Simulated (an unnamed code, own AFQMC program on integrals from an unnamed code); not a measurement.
# The fluorine atom (doublet): quantum Monte Carlo beside coupled cluster, 6-31G, part 2 of 2

unnamed code, Gaussian basis, and an in-house AFQMC program on its integrals; all values are calculated; 6-31G, frozen cores. Earlier steps stand in the parts before.

### 15 Phaseless AFQMC, single-determinant trial on UHF

It reads the integrals that the CCSD(T) run on this determinant wrote.

On the command line:

```sh
> afqmc ham --method phaseless --trial hf --walkers 4000 --populations 20 --least-time 40 --time-step 0.005 --steps-per-block 20 --equilibration-blocks 112 --max-blocks 4000 --target-error 0.00048 --factor-cut 1e-05 --start spin_pure --seed 2294 --taylor-order 6
```

Output:

```text
orbitals 8  electrons 4 3  factors 30 of 35
reference energy -99.36085949 Eh
CCSD correlation -0.08513445 Eh in 7 cycles, weight of the determinant in the CISD state 0.9800
energy of the start -99.360912 Eh
 block  time / (1/Eh)  mean weight  energy / Eh
     1     0.100  1.0006  -99.389878
     2     0.200  1.0008  -99.406906
     3     0.300  1.0009  -99.421579
     4     0.400  1.0007  -99.429652
     5     0.500  1.0006  -99.436064
     6     0.600  1.0007  -99.439390
     7     0.700  1.0004  -99.443358
     8     0.800  1.0005  -99.440903
     9     0.900  1.0000  -99.443601
    10     1.000  1.0002  -99.446431
    13     1.300  1.0001  -99.449259
    17     1.700  1.0001  -99.448207
    21     2.100  0.9999  -99.445910
    25     2.500  1.0000  -99.447370
    29     2.900  0.9998  -99.447771
    33     3.300  1.0001  -99.442741
    37     3.700  1.0000  -99.442776
    41     4.100  1.0000  -99.447444
    45     4.500  0.9997  -99.446647
    49     4.900  0.9999  -99.448177
    53     5.300  0.9999  -99.445275
    57     5.700  0.9996  -99.446774
    61     6.100  0.9998  -99.453272
    65     6.500  1.0000  -99.440895
    69     6.900  1.0001  -99.447915
    73     7.300  1.0000  -99.444776
    77     7.700  0.9998  -99.447188
    81     8.100  0.9999  -99.443088
    85     8.500  0.9997  -99.447884
    89     8.900  0.9998  -99.440388
    93     9.300  1.0001  -99.443360
    97     9.700  0.9999  -99.444225
   101    10.100  0.9995  -99.442529
   105    10.500  0.9999  -99.444818
   109    10.900  1.0003  -99.445583
   113    11.300  1.0000  -99.446628
   117    11.700  1.0002  -99.445811
   121    12.100  1.0000  -99.448164
   125    12.500  0.9999  -99.446955
   129    12.900  0.9999  -99.446077
   133    13.300  1.0000  -99.442770
   137    13.700  1.0001  -99.444555
   141    14.100  0.9998  -99.444299
   145    14.500  1.0003  -99.445738
   149    14.900  1.0002  -99.445379
   153    15.300  1.0001  -99.447535
   157    15.700  0.9999  -99.444446
   161    16.100  1.0001  -99.446556
   165    16.500  1.0002  -99.448182
   169    16.900  1.0001  -99.443835
   173    17.300  1.0001  -99.446573
   177    17.700  1.0006  -99.442958
   181    18.100  1.0000  -99.443695
   185    18.500  1.0000  -99.444789
   189    18.900  0.9998  -99.445283
error from the spread of 20 populations
energy -99.445728 +/- 0.000447 Eh
```

Energy -2706.0561 ± 0.0122 eV. Caveats: constraint bias not in the error.

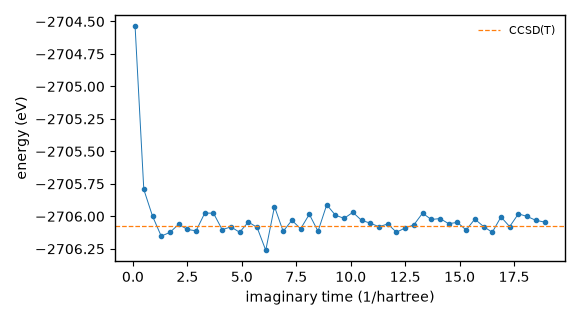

Block energies along the walk.

### 16 Free-projection AFQMC, CISD trial on UHF

It reads the integrals that the CCSD(T) run on this determinant wrote.

On the command line:

```sh
> afqmc ham --method free --trial cisd --walkers 4000 --time-step 0.03 --max-blocks 4000 --target-error 0.00019 --factor-cut 1e-05 --seed 6088 --times 0,0.3,0.6,1.2,1.8,2.4,3.6,4.8,6 --taylor-order 8
```

Output:

```text
orbitals 8  electrons 4 3  factors 30 of 35
reference energy -99.36085949 Eh
CCSD correlation -0.08513445 Eh in 7 cycles, weight of the determinant in the CISD state 0.9800
repeat  energy at the last time / Eh  error
    10  -99.446551  0.000050
    20  -99.446546  0.000037
    30  -99.446584  0.000028
time / (1/Eh)  energy / Eh  error  mean overlap
  0.00  -99.445994  0.000008  1.0203
  0.30  -99.446486  0.000012  1.0199
  0.60  -99.446545  0.000011  1.0210
  1.20  -99.446559  0.000014  1.0229
  1.80  -99.446555  0.000015  1.0246
  2.40  -99.446586  0.000013  1.0247
  3.60  -99.446531  0.000016  1.0254
  4.80  -99.446585  0.000014  1.0249
  6.00  -99.446588  0.000028  1.0235
energy -99.446588 +/- 0.000028 Eh
```

Energy -2706.0795 ± 0.0008 eV. Caveats: remainder of the start not in the error.

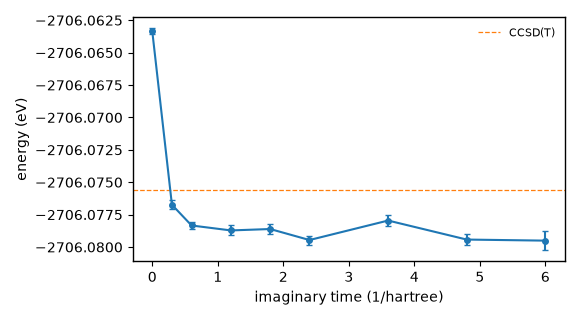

Energy against projection time, with error bars.

### 17 AFQMC on the ladder

The full CI on restricted orbitals is not used as the yardstick for these unrestricted rows.

On the UHF determinant, counted from CCSDTQ (a yardstick, not exact):

```
                                                              level  energy (eV)  from CCSDTQ (kcal/mol)  statistical error (kcal/mol)
                                                                 HF   -2703.7467                  +53.79                                    
                                                                MP2   -2705.9028                   +4.07                                    
                                                               CCSD   -2706.0634                   +0.36                                    
                                                            CCSD(T)   -2706.0756                   +0.08                                    
                                                           CCSDT(Q)   -2706.0790                    0.00                                    
                                                             CCSDTQ   -2706.0791                    0.00                                    
              Phaseless AFQMC, CISD trial, step 0.005, 4000 walkers   -2706.0803                   -0.03                          0.04
Phaseless AFQMC, single-determinant trial, step 0.005, 4000 walkers   -2706.0561                   +0.53                          0.28
         Free-projection AFQMC, CISD trial, step 0.03, 4000 walkers   -2706.0795                   -0.01                          0.02
```

The functionals' totals stand on their own zeros and serve differences with other points: PBE -2710.571 eV; r2SCAN -2712.218 eV; PBE0 -2710.865 eV; B3LYP -2713.347 eV; wB97M-V -2712.694 eV; B2PLYP -2711.046 eV.

### 18 What came out

What follows sums up all 2 parts.

| quantity | value |
| --- | --- |
| CCSD(T) on UHF from CCSDTQ | +0.08 kcal/mol |
| Phaseless AFQMC, CISD trial on UHF from CCSDTQ | -0.03 ± 0.04 kcal/mol |
| Phaseless AFQMC, single-determinant trial on UHF from CCSDTQ | +0.53 ± 0.28 kcal/mol |
| Free-projection AFQMC, CISD trial on UHF from CCSDTQ | -0.01 ± 0.02 kcal/mol |

In words: On UHF the phaseless walk with the CISD trial lies -0.03 kcal/mol from CCSDTQ, within three error bars. Free projection has no constraint; at the last time it gives -0.01 ± 0.02 kcal/mol, and from a start that isn't spin pure other spins can mix in. Error bars are statistical and leave out the constraint, the time step and what remains of the start.
